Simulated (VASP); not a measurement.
Molecular dynamics, with input and output: LiBe₁₆ (part 1 of 5)

The run: molecular dynamics of LiBe₁₆ (defect cell, 17 atoms in the cell). Method and program: Kohn-Sham DFT of a periodic cell, PBE, VASP PAW PBE potentials, recommended, no spin polarisation (VASP 6.6.1).

It belongs to a series of runs on one base structure; here: dynamics from the start.

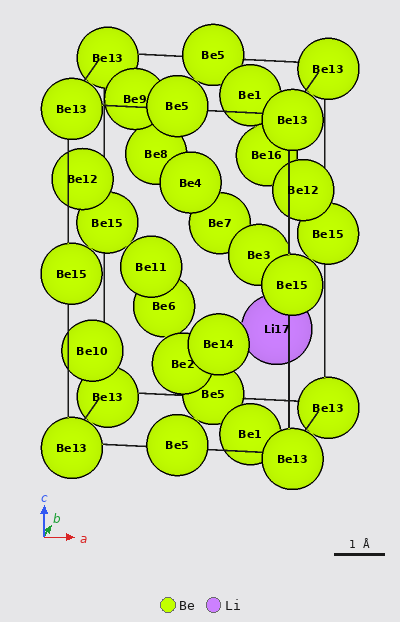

**Figure 1.** The input geometry (spheres-only view of the cell of the calculation, seen slightly off an axis; atoms are numbered from 1 in the order of the input).

INCAR:
```
ALGO     = Normal         # electronic algorithm
EDIFF    = 1E-5           # SCF threshold, eV
ENCUT    = 520            # plane-wave cutoff, eV
GGA      = PE             # functional
IBRION   = 0              # ionic algorithm
ISIF     = 2              # what is computed and relaxed
ISMEAR   = -1             # smearing method
ISYM     = 0            
LASPH    = True           # aspherical terms in the spheres
LCHARG   = False          # write CHGCAR
LREAL    = Auto         
LWAVE    = False          # write WAVECAR
MDALGO   = 2            
NBANDS   = 32             # bands
NELM     = 100            # most SCF steps
NELMIN   = 4            
NSW      = 40             # ionic steps
POTIM    = 1.5            # step
PREC     = Accurate       # precision mode
RANDOM_SEED= 344990 0 0   
SIGMA    = 0.1            # smearing width, eV
SMASS    = 0            
TEBEG    = 1500.0       
TEEND    = 1500.0
```

KPOINTS:
```
k-points
0
Gamma
  2 3 2
```

POSCAR:
```
LiBe16
1.0
   -2.2900000000     -3.9663960000      0.0000000000
    3.4350000000     -1.9831980000      0.0000000000
    0.0000000000      0.0000000000      7.1768600000
Be Li
16 1
Direct
    0.7556351600      0.4298309100     -0.0155741900
    0.4393655000      0.4931674000      0.1730573000
    0.7922145700      0.4465064600      0.5121621500
    0.5084218500      0.2832478200      0.7409841000
    0.5015655800     -0.0438064200      0.0155444000
    0.2897870600      0.8894904800      0.2773046200
    0.5360202500     -0.0687007300      0.5241158200
    0.2698194000      0.7929835600      0.7411828800
    0.2263958600      0.4682608500     -0.0497486600
    0.0615503400      0.2940098900      0.2287688900
    0.3031099400      0.4472793300      0.4612836600
    0.0197034000      0.2784510700      0.7360755000
    0.0215531800     -0.0303200000     -0.0104160500
    0.6546118800      1.1658255200      0.2859773200
    0.0195116300     -0.0287173100      0.5030681100
    0.7736600700      0.7789501900      0.7552278300
   -0.1731014700      0.7233264800      0.2521451200
```

Hardware: 1 thread of Intel Xeon @ 2.50GHz (Skylake/Cascade Lake), 64 GiB of memory available, shared host.

Run as:
```bash
cat potpaw_PBE.64/Be/POTCAR potpaw_PBE.64/Li_sv/POTCAR > POTCAR
mpirun -np 1 vasp_std > vasp.out
```

OSZICAR:
```
N       E                     dE             d eps       ncg     rms          rms(c)
DAV:   1     0.655607471528E+02    0.65561E+02   -0.13523E+04   512   0.967E+02
DAV:   2    -0.500412638885E+02   -0.11560E+03   -0.10845E+03   624   0.199E+02
DAV:   3    -0.590404936612E+02   -0.89992E+01   -0.88324E+01   848   0.405E+01
DAV:   4    -0.594223560976E+02   -0.38186E+00   -0.37768E+00   696   0.682E+00
DAV:   5    -0.594274584235E+02   -0.51023E-02   -0.51014E-02   720   0.925E-01    0.505E+00
DAV:   6    -0.577566673297E+02    0.16708E+01   -0.23499E+00   648   0.782E+00    0.251E+00
DAV:   7    -0.576099395726E+02    0.14673E+00   -0.74093E-01   664   0.367E+00    0.130E+00
DAV:   8    -0.575778160960E+02    0.32123E-01   -0.47572E-02   816   0.118E+00    0.575E-01
DAV:   9    -0.575740818622E+02    0.37342E-02   -0.57351E-03   672   0.486E-01    0.103E-01
DAV:  10    -0.575740949516E+02   -0.13089E-04   -0.49020E-04   712   0.124E-01    0.291E-02
DAV:  11    -0.575741054380E+02   -0.10486E-04   -0.57068E-05   696   0.451E-02    0.659E-03
DAV:  12    -0.575741071210E+02   -0.16831E-05   -0.64782E-06   448   0.146E-02
      1 T=  1500. E= -.54472351E+02 F= -.57574107E+02 E0= -.57533085E+02  EK= 0.31018E+01 SP= 0.00E+00 SK= 0.00E+00
       N       E                     dE             d eps       ncg     rms          rms(c)
DAV:   1    -0.574868438421E+02    0.87262E-01   -0.10271E+01   512   0.157E+01    0.626E-01
DAV:   2    -0.574810835656E+02    0.57603E-02   -0.22332E-01   648   0.248E+00    0.307E-01
DAV:   3    -0.574773801690E+02    0.37034E-02   -0.15618E-02   704   0.580E-01    0.918E-02
DAV:   4    -0.574773851737E+02   -0.50047E-05   -0.16736E-03   688   0.185E-01    0.369E-02
DAV:   5    -0.574773804156E+02    0.47581E-05   -0.76048E-05   712   0.403E-02
      2 T=  1454. E= -.54470668E+02 F= -.57477380E+02 E0= -.57437010E+02  EK= 0.30067E+01 SP= -.12E-04 SK= 0.40E-08
       N       E                     dE             d eps       ncg     rms          rms(c)
DAV:   1    -0.572062638213E+02    0.27112E+00   -0.21769E-01   512   0.427E+00    0.756E-02
DAV:   2    -0.572095916550E+02   -0.33278E-02   -0.33282E-02   640   0.106E+00    0.490E-02
DAV:   3    -0.572095952765E+02   -0.36215E-05   -0.29634E-04   712   0.996E-02    0.299E-02
DAV:   4    -0.572096030393E+02   -0.77628E-05   -0.33867E-05   640   0.288E-02
      3 T=  1327. E= -.54467902E+02 F= -.57209603E+02 E0= -.57168961E+02  EK= 0.27439E+01 SP= -.24E-02 SK= 0.14E-03
       N       E                     dE             d eps       ncg     rms          rms(c)
DAV:   1    -0.568142597354E+02    0.39534E+00   -0.26732E-01   552   0.444E+00    0.986E-02
DAV:   2    -0.568178223568E+02   -0.35626E-02   -0.35599E-02   624   0.107E+00    0.496E-02
DAV:   3    -0.568178350858E+02   -0.12729E-04   -0.35012E-04   776   0.992E-02    0.267E-02
DAV:   4    -0.568178359662E+02   -0.88032E-06   -0.25089E-05   544   0.246E-02
      4 T=  1144. E= -.54463947E+02 F= -.56817836E+02 E0= -.56775706E+02  EK= 0.23653E+01 SP= -.13E-01 SK= 0.20E-02
       N       E                     dE             d eps       ncg     rms          rms(c)
DAV:   1    -0.563675475218E+02    0.45029E+00   -0.12611E-01   552   0.340E+00    0.741E-02
DAV:   2    -0.563693800382E+02   -0.18325E-02   -0.18177E-02   632   0.758E-01    0.404E-02
DAV:   3    -0.563693873591E+02   -0.73209E-05   -0.14656E-04   720   0.683E-02    0.229E-02
DAV:   4    -0.563693910377E+02   -0.36786E-05   -0.18200E-05   520   0.227E-02
      5 T=   939. E= -.54460047E+02 F= -.56369391E+02 E0= -.56324624E+02  EK= 0.19411E+01 SP= -.43E-01 SK= 0.11E-01
       N       E                     dE             d eps       ncg     rms          rms(c)
DAV:   1    -0.559373880950E+02    0.43200E+00   -0.88230E-02   600   0.276E+00    0.512E-02
DAV:   2    -0.559385387033E+02   -0.11506E-02   -0.11464E-02   616   0.601E-01    0.271E-02
DAV:   3    -0.559385369605E+02    0.17428E-05   -0.81509E-05   688   0.514E-02    0.154E-02
DAV:   4    -0.559385356339E+02    0.13266E-05   -0.88007E-06   432   0.158E-02
      6 T=   747. E= -.54456708E+02 F= -.55938536E+02 E0= -.55890730E+02  EK= 0.15458E+01 SP= -.10E+00 SK= 0.36E-01
       N       E                     dE             d eps       ncg     rms          rms(c)
DAV:   1    -0.555912000834E+02    0.34734E+00   -0.61922E-02   536   0.214E+00    0.445E-02
DAV:   2    -0.555919249453E+02   -0.72486E-03   -0.72437E-03   632   0.473E-01    0.244E-02
DAV:   3    -0.555919232029E+02    0.17424E-05   -0.53396E-05   656   0.413E-02    0.137E-02
DAV:   4    -0.555919223444E+02    0.85848E-06   -0.58494E-06   448   0.128E-02
      7 T=   601. E= -.54454572E+02 F= -.55591922E+02 E0= -.55541899E+02  EK= 0.12438E+01 SP= -.20E+00 SK= 0.89E-01
       N       E                     dE             d eps       ncg     rms          rms(c)
DAV:   1    -0.553728553126E+02    0.21907E+00   -0.40631E-02   560   0.166E+00    0.309E-02
DAV:   2    -0.553733014770E+02   -0.44616E-03   -0.44898E-03   616   0.367E-01    0.195E-02
DAV:   3    -0.553732995440E+02    0.19331E-05   -0.31190E-05   640   0.322E-02    0.120E-02
DAV:   4    -0.553732986020E+02    0.94200E-06   -0.51530E-06   432   0.119E-02
      8 T=   521. E= -.54453810E+02 F= -.55373299E+02 E0= -.55322713E+02  EK= 0.10779E+01 SP= -.34E+00 SK= 0.18E+00
       N       E                     dE             d eps       ncg     rms          rms(c)
DAV:   1    -0.552944022119E+02    0.78897E-01   -0.30373E-02   552   0.154E+00    0.207E-02
DAV:   2    -0.552947220653E+02   -0.31985E-03   -0.32344E-03   608   0.308E-01    0.157E-02
DAV:   3    -0.552947208372E+02    0.12281E-05   -0.20304E-05   616   0.271E-02    0.108E-02
DAV:   4    -0.552947198095E+02    0.10277E-05   -0.48562E-06   416   0.118E-02
      9 T=   514. E= -.54454317E+02 F= -.55294720E+02 E0= -.55245292E+02  EK= 0.10634E+01 SP= -.53E+00 SK= 0.30E+00
       N       E                     dE             d eps       ncg     rms          rms(c)
DAV:   1    -0.553359805969E+02   -0.41260E-01   -0.30983E-02   560   0.192E+00    0.194E-02
DAV:   2    -0.553363260358E+02   -0.34544E-03   -0.34956E-03   560   0.324E-01    0.155E-02
DAV:   3    -0.553363255185E+02    0.51725E-06   -0.21525E-05   656   0.284E-02    0.109E-02
DAV:   4    -0.553363249196E+02    0.59897E-06   -0.43462E-06   408   0.109E-02
     10 T=   575. E= -.54455923E+02 F= -.55336325E+02 E0= -.55289442E+02  EK= 0.11895E+01 SP= -.77E+00 SK= 0.46E+00
       N       E                     dE             d eps       ncg     rms          rms(c)
DAV:   1    -0.554529113319E+02   -0.11659E+00   -0.38459E-02   528   0.256E+00    0.301E-02
DAV:   2    -0.554534357551E+02   -0.52442E-03   -0.52463E-03   592   0.407E-01    0.208E-02
DAV:   3    -0.554534356079E+02    0.14715E-06   -0.34525E-05   696   0.359E-02    0.136E-02
DAV:   4    -0.554534359682E+02   -0.36024E-06   -0.48874E-06   416   0.114E-02
     11 T=   689. E= -.54458308E+02 F= -.55453436E+02 E0= -.55410068E+02  EK= 0.14246E+01 SP= -.11E+01 SK= 0.62E+00
       N       E                     dE             d eps       ncg     rms          rms(c)
DAV:   1    -0.555878453528E+02   -0.13441E+00   -0.52426E-02   528   0.320E+00    0.399E-02
DAV:   2    -0.555886276369E+02   -0.78228E-03   -0.77129E-03   616   0.503E-01    0.256E-02
DAV:   3    -0.555886277408E+02   -0.10388E-06   -0.50119E-05   704   0.433E-02    0.158E-02
DAV:   4    -0.555886288907E+02   -0.11499E-05   -0.65004E-06   424   0.136E-02
     12 T=   834. E= -.54461167E+02 F= -.55588629E+02 E0= -.55549228E+02  EK= 0.17238E+01 SP= -.14E+01 SK= 0.78E+00
       N       E                     dE             d eps       ncg     rms          rms(c)
DAV:   1    -0.556830847107E+02   -0.94457E-01   -0.66936E-02   528   0.372E+00    0.465E-02
DAV:   2    -0.556840975019E+02   -0.10128E-02   -0.99048E-03   592   0.579E-01    0.295E-02
DAV:   3    -0.556840978970E+02   -0.39509E-06   -0.66417E-05   688   0.490E-02    0.175E-02
DAV:   4    -0.556840997254E+02   -0.18284E-05   -0.81918E-06   432   0.157E-02
     13 T=   985. E= -.54464225E+02 F= -.55684100E+02 E0= -.55648375E+02  EK= 0.20371E+01 SP= -.17E+01 SK= 0.93E+00
       N       E                     dE             d eps       ncg     rms          rms(c)
DAV:   1    -0.556916310629E+02   -0.75332E-02   -0.76712E-02   512   0.403E+00    0.481E-02
DAV:   2    -0.556927176654E+02   -0.10866E-02   -0.10602E-02   592   0.605E-01    0.303E-02
DAV:   3    -0.556927188721E+02   -0.12067E-05   -0.73515E-05   680   0.508E-02    0.180E-02
DAV:   4    -0.556927211222E+02   -0.22501E-05   -0.88872E-06   432   0.167E-02
     14 T=  1121. E= -.54467181E+02 F= -.55692721E+02 E0= -.55659540E+02  EK= 0.23177E+01 SP= -.21E+01 SK= 0.10E+01
       N       E                     dE             d eps       ncg     rms          rms(c)
DAV:   1    -0.555849552764E+02    0.10776E+00   -0.83124E-02   520   0.412E+00    0.486E-02
DAV:   2    -0.555859535759E+02   -0.99830E-03   -0.97357E-03   592   0.585E-01    0.294E-02
DAV:   3    -0.555859569735E+02   -0.33976E-05   -0.69036E-05   688   0.484E-02    0.171E-02
DAV:   4    -0.555859604389E+02   -0.34655E-05   -0.80947E-06   456   0.160E-02
     15 T=  1223. E= -.54469475E+02 F= -.55585960E+02 E0= -.55553727E+02  EK= 0.25303E+01 SP= -.25E+01 SK= 0.11E+01
       N       E                     dE             d eps       ncg     rms          rms(c)
DAV:   1    -0.553580585575E+02    0.22790E+00   -0.96024E-02   528   0.413E+00    0.548E-02
DAV:   2    -0.553591335376E+02   -0.10750E-02   -0.10474E-02   592   0.612E-01    0.310E-02
DAV:   3    -0.553591414020E+02   -0.78645E-05   -0.74847E-05   688   0.490E-02    0.168E-02
DAV:   4    -0.553591466017E+02   -0.51996E-05   -0.77859E-06   496   0.157E-02
     16 T=  1285. E= -.54470463E+02 F= -.55359147E+02 E0= -.55326425E+02  EK= 0.26584E+01 SP= -.30E+01 SK= 0.12E+01
       N       E                     dE             d eps       ncg     rms          rms(c)
DAV:   1    -0.550325761971E+02    0.32657E+00   -0.12201E-01   520   0.407E+00    0.681E-02
DAV:   2    -0.550339386272E+02   -0.13624E-02   -0.13308E-02   608   0.685E-01    0.365E-02
DAV:   3    -0.550339515598E+02   -0.12933E-04   -0.10087E-04   664   0.558E-02    0.179E-02
DAV:   4    -0.550339575767E+02   -0.60169E-05   -0.92118E-06   496   0.168E-02
     17 T=  1311. E= -.54469908E+02 F= -.55033958E+02 E0= -.54999703E+02  EK= 0.27109E+01 SP= -.34E+01 SK= 0.12E+01
       N       E                     dE             d eps       ncg     rms          rms(c)
DAV:   1    -0.546536685100E+02    0.38028E+00   -0.13894E-01   512   0.389E+00    0.772E-02
DAV:   2    -0.546551704202E+02   -0.15019E-02   -0.14748E-02   608   0.707E-01    0.412E-02
DAV:   3    -0.546551837364E+02   -0.13316E-04   -0.11952E-04   672   0.600E-02    0.198E-02
DAV:   4    -0.546551898519E+02   -0.61155E-05   -0.11761E-05   512   0.185E-02
     18 T=  1317. E= -.54467849E+02 F= -.54655190E+02 E0= -.54618754E+02  EK= 0.27230E+01 SP= -.38E+01 SK= 0.13E+01
       N       E                     dE             d eps       ncg     rms          rms(c)
DAV:   1    -0.542793225185E+02    0.37586E+00   -0.13813E-01   520   0.365E+00    0.745E-02
DAV:   2    -0.542807596089E+02   -0.14371E-02   -0.14228E-02   624   0.674E-01    0.419E-02
DAV:   3    -0.542807695663E+02   -0.99573E-05   -0.11155E-04   704   0.582E-02    0.215E-02
DAV:   4    -0.542807751818E+02   -0.56155E-05   -0.11875E-05   504   0.184E-02
     19 T=  1329. E= -.54465083E+02 F= -.54280775E+02 E0= -.54242128E+02  EK= 0.27493E+01 SP= -.43E+01 SK= 0.13E+01
       N       E                     dE             d eps       ncg     rms          rms(c)
DAV:   1    -0.539622562405E+02    0.31851E+00   -0.12585E-01   512   0.364E+00    0.645E-02
DAV:   2    -0.539637078382E+02   -0.14516E-02   -0.14462E-02   608   0.667E-01    0.385E-02
DAV:   3    -0.539637142878E+02   -0.64496E-05   -0.10913E-04   672   0.587E-02    0.220E-02
DAV:   4    -0.539637188236E+02   -0.45358E-05   -0.12749E-05   480   0.191E-02
     20 T=  1377. E= -.54463104E+02 F= -.53963719E+02 E0= -.53923732E+02  EK= 0.28472E+01 SP= -.47E+01 SK= 0.14E+01
       N       E                     dE             d eps       ncg     rms          rms(c)
DAV:   1    -0.537294224658E+02    0.23429E+00   -0.13940E-01   528   0.413E+00    0.680E-02
DAV:   2    -0.537312104393E+02   -0.17880E-02   -0.17702E-02   632   0.738E-01    0.406E-02
DAV:   3    -0.537312188565E+02   -0.84172E-05   -0.12565E-04   664   0.637E-02    0.233E-02
DAV:   4    -0.537312243699E+02   -0.55134E-05   -0.12719E-05   480   0.196E-02
     21 T=  1477. E= -.54463675E+02 F= -.53731224E+02 E0= -.53691275E+02  EK= 0.30548E+01 SP= -.52E+01 SK= 0.14E+01
       N       E                     dE             d eps       ncg     rms          rms(c)
DAV:   1    -0.535675263397E+02    0.16369E+00   -0.19789E-01   512   0.513E+00    0.953E-02
DAV:   2    -0.535702416962E+02   -0.27154E-02   -0.26555E-02   624   0.913E-01    0.529E-02
DAV:   3    -0.535702632094E+02   -0.21513E-04   -0.17984E-04   672   0.766E-02    0.270E-02
DAV:   4    -0.535702730175E+02   -0.98082E-05   -0.14231E-05   504   0.216E-02
     22 T=  1630. E= -.54466782E+02 F= -.53570273E+02 E0= -.53531092E+02  EK= 0.33718E+01 SP= -.57E+01 SK= 0.14E+01
       N       E                     dE             d eps       ncg     rms          rms(c)
DAV:   1    -0.534324202418E+02    0.13784E+00   -0.31472E-01   520   0.631E+00    0.126E-01
DAV:   2    -0.534366658838E+02   -0.42456E-02   -0.41230E-02   624   0.115E+00    0.659E-02
DAV:   3    -0.534367071526E+02   -0.41269E-04   -0.28214E-04   680   0.945E-02    0.321E-02
DAV:   4    -0.534367228263E+02   -0.15674E-04   -0.21246E-05   560   0.263E-02    0.562E-03
DAV:   5    -0.534367234574E+02   -0.63112E-06   -0.25880E-06   416   0.905E-03
     23 T=  1818. E= -.54472044E+02 F= -.53436723E+02 E0= -.53398154E+02  EK= 0.37601E+01 SP= -.61E+01 SK= 0.13E+01
       N       E                     dE             d eps       ncg     rms          rms(c)
DAV:   1    -0.532711474171E+02    0.16558E+00   -0.46340E-01   520   0.735E+00    0.151E-01
DAV:   2    -0.532771494692E+02   -0.60021E-02   -0.58221E-02   608   0.138E+00    0.772E-02
DAV:   3    -0.532772128244E+02   -0.63355E-04   -0.42352E-04   664   0.115E-01    0.363E-02
DAV:   4    -0.532772347634E+02   -0.21939E-04   -0.34489E-05   616   0.327E-02    0.627E-03
DAV:   5    -0.532772355374E+02   -0.77408E-06   -0.31061E-06   408   0.980E-03
     24 T=  2012. E= -.54477690E+02 F= -.53277236E+02 E0= -.53238782E+02  EK= 0.41603E+01 SP= -.66E+01 SK= 0.12E+01
       N       E                     dE             d eps       ncg     rms          rms(c)
DAV:   1    -0.530461676218E+02    0.23107E+00   -0.65024E-01   512   0.830E+00    0.175E-01
DAV:   2    -0.530541920004E+02   -0.80244E-02   -0.77561E-02   592   0.164E+00    0.887E-02
DAV:   3    -0.530543160137E+02   -0.12401E-03   -0.65800E-04   704   0.141E-01    0.402E-02
DAV:   4    -0.530543511071E+02   -0.35093E-04   -0.46691E-05   640   0.384E-02    0.695E-03
DAV:   5    -0.530543521034E+02   -0.99632E-06   -0.33901E-06   448   0.104E-02
     25 T=  2183. E= -.54483108E+02 F= -.53054352E+02 E0= -.53015361E+02  EK= 0.45144E+01 SP= -.70E+01 SK= 0.10E+01
       N       E                     dE             d eps       ncg     rms          rms(c)
```

The PBE dynamics run behind this (17 atoms in its input) took 13 min on one MPI rank of Intel Xeon Platinum 8259CL (Skylake/Cascade Lake). The machine was shared, so the time is rough.
